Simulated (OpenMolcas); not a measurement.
# [CrH8Cl2O4]+ (trans-[CrCl2(H2O)4]+), step by step

Aim: a series of 10 runs (ROHF/ANO-RCC-MB, CASSCF(3,5)/ANO-RCC-VDZP, CASPT2[IPEA 0](3,5)/ANO-RCC-VDZP, SC-NEVPT2(3,5)/ANO-RCC-VDZP, MC-PDFT[tPBE](3,5)/ANO-RCC-VDZP) of Cl2CrH8O4. 

The calculation is run with OpenMolcas 26.06.

1 further run of the same task is left out (it didn't finish).

**1. The molecule**

The species is [CrH8Cl2O4]+ (15 atoms), meant as a quartet with charge +1. SMILES: `[OH2]->[Cr+](<-[OH2])(<-[OH2])(<-[OH2])([Cl])[Cl]`. The shape comes from GFN2-xTB, which is rough for such elements, and wasn't checked as a minimum. This is one conformer, not always the lowest.

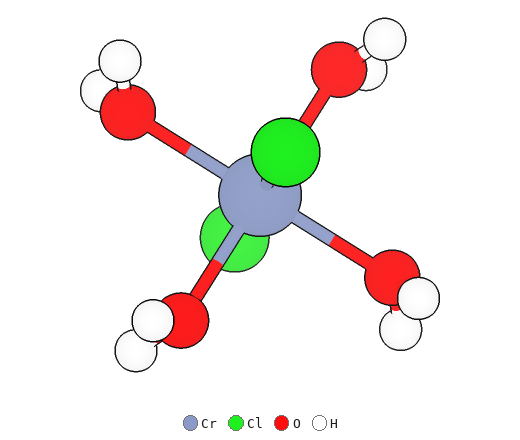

The structure, seen from a chosen angle (chromium light blue, chlorine green, oxygen red, hydrogen white).

**2. A single-point energy at ROHF/ANO-RCC-MB (DKH2) (run 1)**

Input file step1.input:

```
>>> EXPORT MOLCAS_PRINT=2

&GATEWAY
 Coord
 15
 angstrom
 Cr      -0.000070      -0.000710       0.000100
 Cl      -0.002220       0.025490       2.207320
 Cl       0.003270      -0.026880      -2.207170
 O        2.156120      -0.075140       0.002290
 H        2.613700      -0.409030      -0.782550
 H        2.614670      -0.399520       0.790670
 O       -2.155850       0.075020      -0.009280
 H       -2.604050       0.392420      -0.806670
 H       -2.619800       0.421740       0.766350
 O        0.072800       2.155600      -0.021400
 H        0.407320       2.608810      -0.808520
 H        0.398970       2.617720       0.764520
 O       -0.074400      -2.157050       0.029100
 H       -0.407020      -2.627570      -0.749130
 H       -0.403440      -2.600900       0.824370
 Basis=ANO-RCC-MB
 Group=NoSym

&SEWARD

&SCF
 UHF
 Charge=1
 Spin=4
 PrOrbitals=0

&RASSCF
 FileOrb=$Project.UnaOrb
 Spin=4
 Nactel=3 0 0
 Inactive=47
 Ras2=3
 OutOrbitals=Canonical
 OrbListing=Nothing
```

The run is started by

```console
$ export MOLCAS_MEM=1860
$ pymolcas step1.input > step1.log
```

The log of the run:

```text
--- Start Module: gateway ---
[...]
--- Stop Module: gateway /rc=_RC_ALL_IS_WELL_ ---
[...]
      Basis functions           64
[...]
--- Start Module: scf ---
[...]
       Convergence after  22 Iterations
[...]
::    Total SCF energy                              -2275.4048279086
[...]
      Total spin, S                                     1.5413608437
[...]
--- Stop Module: scf /rc=_RC_ALL_IS_WELL_ ---
[...]
--- Start Module: rasscf ---
[...]
      Number of active orbitals                  3
[...]
      Spin quantum number                      1.5
[...]
      Active orbitals                            3
[...]
      Number of CSFs                             1
[...]
      Number of root(s) required                 1
[...]
      Convergence after 11 iterations
[...]
      printout of CI-coefficients larger than  0.05 for root  1
      energy=   -2275.396707
      conf/sym  111     Coeff  Weight
             1  uuu   1.00000 1.00000
      Natural orbitals and occupation numbers for root  1
      sym 1:   1.000000   1.000000   1.000000
      ************************************************************************************************************************
      *                                                    Final results                                                     *
[...]
::    RASSCF root number  1 Total energy:  -2275.39670731
[...]
      Total electronic charge=   97.000000
      Total            charge=    1.000000
[...]
      Dipole Moment (debye):
      Origin of the operator (angstrom)=    0.0001   -0.0006    0.0001
                   X=  3.0235E-03               Y=  1.5457E-02               Z= -4.4138E-03           Total=  1.6357E-02
      Center of Charge (angstrom)
[...]
--- Stop Module: rasscf /rc=_RC_ALL_IS_WELL_ ---
[...]
```

Run time: 17 s. Hardware: 1 thread of Arm Neoverse V2, shared host; peak memory 0.41 GiB.

**3. The vertical excitations at CASSCF(3,5)/ANO-RCC-VDZP (DKH2, RICD fitting, 10 states averaged) (run 2)**

Input file step2.inp:

```
&gateway
coord
15
angstrom
Cr      -0.000070      -0.000710       0.000100
Cl      -0.002220       0.025490       2.207320
Cl       0.003270      -0.026880      -2.207170
O        2.156120      -0.075140       0.002290
H        2.613700      -0.409030      -0.782550
H        2.614670      -0.399520       0.790670
O       -2.155850       0.075020      -0.009280
H       -2.604050       0.392420      -0.806670
H       -2.619800       0.421740       0.766350
O        0.072800       2.155600      -0.021400
H        0.407320       2.608810      -0.808520
H        0.398970       2.617720       0.764520
O       -0.074400      -2.157050       0.029100
H       -0.407020      -2.627570      -0.749130
H       -0.403440      -2.600900       0.824370
basis=ANO-RCC-MB
group=NoSym
&seward
&rasscf
fileorb=$CurrDir/step1.RasOrb
spin=4
nactel=3 0 0
inactive=47
ras2=5
ciroot=10 10 1
orblisting=Nothing
>>> COPY $Project.RunFile RUNFIL1
>>> COPY $Project.RasOrb INPORB
&gateway
coord
15
angstrom
Cr      -0.000070      -0.000710       0.000100
Cl      -0.002220       0.025490       2.207320
Cl       0.003270      -0.026880      -2.207170
O        2.156120      -0.075140       0.002290
H        2.613700      -0.409030      -0.782550
H        2.614670      -0.399520       0.790670
O       -2.155850       0.075020      -0.009280
H       -2.604050       0.392420      -0.806670
H       -2.619800       0.421740       0.766350
O        0.072800       2.155600      -0.021400
H        0.407320       2.608810      -0.808520
H        0.398970       2.617720       0.764520
O       -0.074400      -2.157050       0.029100
H       -0.407020      -2.627570      -0.749130
H       -0.403440      -2.600900       0.824370
basis=ANO-RCC-VDZP
group=NoSym
ricd
&seward
>>> COPY $Project.RunFile RUNFIL2
&expbas
&rasscf
fileorb=$Project.ExpOrb
spin=4
nactel=3 0 0
inactive=47
ras2=5
ciroot=10 10 1
orblisting=Nothing
```

The run is started by

```console
$ export MOLCAS_MEM=1860
$ pymolcas step2.inp > step2.log
```

The log of the run, shortened:

```text
--- Start Module: gateway ---
[...]
--- Stop Module: gateway /rc=_RC_ALL_IS_WELL_ ---
[...]
      Basis functions           64
[...]
      Number of active orbitals                  5
[...]
      Spin quantum number                      1.5
[...]
      Active orbitals                            5
[...]
      Number of CSFs                            10
[...]
      Number of root(s) required                10
[...]
      Convergence after 12 iterations
[...]
      printout of CI-coefficients larger than  0.05 for root  1
      energy=   -2275.393648
      conf/sym  11111     Coeff  Weight
             1  uuu00   0.76215 0.58088
             7  0uuu0  -0.37564 0.14111
             8  0uu0u   0.52569 0.27636
[...]
      Natural orbitals and occupation numbers for root  1
      sym 1:   1.000000   1.000000   1.000000   0.000000   0.000000
      Natural orbitals and occupation numbers for root  2
      sym 1:   1.000000   1.000000   1.000000   0.000000   0.000000
      Natural orbitals and occupation numbers for root  3
      sym 1:   1.000000   0.965386   0.034614   0.034614   0.965386
[...]
::    RASSCF root number  1 Total energy:  -2275.39364844
::    RASSCF root number  2 Total energy:  -2275.34616767
[...]
      Basis functions          166
[...]
--- Start Module: expbas ---
[...]
--- Start Module: rasscf ---
[...]
      Convergence after 12 iterations
[...]
      Natural orbitals and occupation numbers for root  7
      sym 1:   0.739020   0.260980   0.260980   1.000000   0.739020
      Natural orbitals and occupation numbers for root  8
      sym 1:   0.163204   0.163204   0.836796   0.836796   1.000000
      Natural orbitals and occupation numbers for root  9
      sym 1:   0.163148   0.836852   0.163148   1.000000   0.836852
      Natural orbitals and occupation numbers for root 10
      sym 1:   0.260984   1.000000   0.739016   0.739016   0.260984
      ************************************************************************************************************************
      *                                                    Final results                                                     *
[...]
::    RASSCF root number  7 Total energy:  -2275.82429766
::    RASSCF root number  8 Total energy:  -2275.77679437
::    RASSCF root number  9 Total energy:  -2275.77674881
::    RASSCF root number 10 Total energy:  -2275.75920786
[...]
      Total electronic charge=   97.000000
      Total            charge=    1.000000
[...]
```

It took 65 s on 1 thread of Arm Neoverse V2, shared host; peak memory 0.41 GiB.

The roots found:

```tsv
excited state	energy (eV)
1	1.031
2	1.286
3	1.287
4	2.228
5	2.229
6	2.435
7	3.728
8	3.729
9	4.206
```

Runs 3 to 9 aren't shown in full; the table further down has their settings and results.

**4. A single-point energy at SC-NEVPT2(3,5)/ANO-RCC-VDZP (DKH2, RICD fitting, pt2 variant SC-NEVPT2) (run 10)**

Input file step10.inp:

```
>>> EXPORT MOLCAS_PRINT=2

&GATEWAY
 Coord
 15
 angstrom
 Cr      -0.000070      -0.000710       0.000100
 Cl      -0.002220       0.025490       2.207320
 Cl       0.003270      -0.026880      -2.207170
 O        2.156120      -0.075140       0.002290
 H        2.613700      -0.409030      -0.782550
 H        2.614670      -0.399520       0.790670
 O       -2.155850       0.075020      -0.009280
 H       -2.604050       0.392420      -0.806670
 H       -2.619800       0.421740       0.766350
 O        0.072800       2.155600      -0.021400
 H        0.407320       2.608810      -0.808520
 H        0.398970       2.617720       0.764520
 O       -0.074400      -2.157050       0.029100
 H       -0.407020      -2.627570      -0.749130
 H       -0.403440      -2.600900       0.824370
 Basis = ANO-RCC-VDZP
 Group = NoSym
 RICD

&SEWARD

&RASSCF
 FileOrb = $CurrDir/step2.RasOrb
 Spin = 4
 Nactel = 3 0 0
 Inactive = 47
 Ras2 = 5
 OrbListing = Nothing

&CASPT2
 SC-NEVPT2
```

The run is started by

```console
$ export MOLCAS_MEM=1860
$ pymolcas step10.inp > step10.log
```

The log of the run:

```text
--- Start Module: gateway ---
[...]
--- Stop Module: gateway /rc=_RC_ALL_IS_WELL_ ---
[...]
      Basis functions          166
[...]
--- Start Module: rasscf ---
[...]
      Number of active orbitals                  5
[...]
      Spin quantum number                      1.5
[...]
      Active orbitals                            5
[...]
      Number of CSFs                            10
[...]
      Number of root(s) required                 1
[...]
      Convergence after 11 iterations
[...]
      printout of CI-coefficients larger than  0.05 for root  1
      energy=   -2275.917945
      conf/sym  11111     Coeff  Weight
             1  uuu00   1.00000 1.00000
      Natural orbitals and occupation numbers for root  1
      sym 1:   1.000000   1.000000   1.000000   0.000000   0.000000
      ************************************************************************************************************************
      *                                                    Final results                                                     *
[...]
::    RASSCF root number  1 Total energy:  -2275.91794543
[...]
      Total electronic charge=   97.000000
      Total            charge=    1.000000
[...]
      Dipole Moment (debye):
      Origin of the operator (angstrom)=    0.0001   -0.0006    0.0001
                   X=  1.2718E-03               Y=  1.2357E-02               Z= -3.6019E-03           Total=  1.2934E-02
      Center of Charge (angstrom)
[...]
--- Stop Module: rasscf /rc=_RC_ALL_IS_WELL_ ---
[...]
--- Start Module: caspt2 ---
[...]
      E2 (Variational):          -1.4605969587
[...]
      E2 (Variational):          -1.4605679980
      Total energy:           -2277.3785134272
[...]
      Reference weight:           0.70090
[...]
::    SC-NEVPT2 Root  1     Total energy:  -2277.37851343
[...]
--- Stop Module: caspt2 /rc=_RC_ALL_IS_WELL_ ---
[...]
```

Run time: 44 s. Hardware: 1 thread of Arm Neoverse V2, shared host; peak memory 0.31 GiB.

**5. Overview of the runs**

```tsv
run	level	integral approximation	task	partner	energy (Eh)	wall time
1	ROHF/ANO-RCC-MB (DKH2)	none	energy	base	-2275.396707	17 s
2	CASSCF(3,5)/ANO-RCC-VDZP (DKH2, RICD fitting, 10 states averaged)	RICD	excited	base	-2275.913779	65 s
3	CASSCF(3,5)/ANO-RCC-VDZP (DKH2, RICD fitting, multiplet size 4, 10 states averaged, second multiplicity 2, second roots 10)	RICD	magnetism	base	-2275.913779	69 s
4	CASPT2[IPEA 0](3,5)/ANO-RCC-VDZP (DKH2, RICD fitting, ipea shift 0 Eh, multiplet size 4, pt2 variant MS, 10 states averaged)	RICD	magnetism	base	-2277.412431	5.9 min
5	SC-NEVPT2(3,5)/ANO-RCC-VDZP (DKH2, RICD fitting, pt2 variant QD-SC-NEVPT2, 10 states averaged)	RICD	excited	base	-2277.381998	100 s
6	MC-PDFT[tPBE](3,5)/ANO-RCC-VDZP (DKH2, RICD fitting, 10 states averaged)	RICD	excited	base	-2279.090654	91 s
7	CASPT2[IPEA 0](3,5)/ANO-RCC-VDZP (DKH2, RICD fitting, ipea shift 0 Eh, pt2 variant SS)	RICD	energy	other spin	-2277.338268	64 s
8	SC-NEVPT2(3,5)/ANO-RCC-VDZP (DKH2, RICD fitting, pt2 variant SC-NEVPT2)	RICD	energy	other spin	-2277.307812	55 s
9	CASPT2[IPEA 0](3,5)/ANO-RCC-VDZP (DKH2, RICD fitting, ipea shift 0 Eh, pt2 variant SS)	RICD	energy	base	-2277.406858	52 s
10	SC-NEVPT2(3,5)/ANO-RCC-VDZP (DKH2, RICD fitting, pt2 variant SC-NEVPT2)	RICD	energy	base	-2277.378513	44 s
```

**6. What came out**

| quantity | value |
| --- | --- |
| run 10, SC-NEVPT2(3,5)/ANO-RCC-VDZP: total energy | -2277.37851 Eh |
| vertical energy of the doublet above the quartet, CASPT2[IPEA 0](3,5)/ANO-RCC-VDZP | 1.866 eV |
| vertical energy of the doublet above the quartet, SC-NEVPT2(3,5)/ANO-RCC-VDZP | 1.924 eV |

What this shows: At CASPT2[IPEA 0](3,5)/ANO-RCC-VDZP: at this shape the doublet lies 1.87 eV (43 kcal/mol) above the quartet. At SC-NEVPT2(3,5)/ANO-RCC-VDZP: at this shape the doublet lies 1.92 eV (186 kJ/mol) above the quartet. In run 1 the basis is minimal, so the values are rough. All runs together took 15 min, the longest 5.9 min.
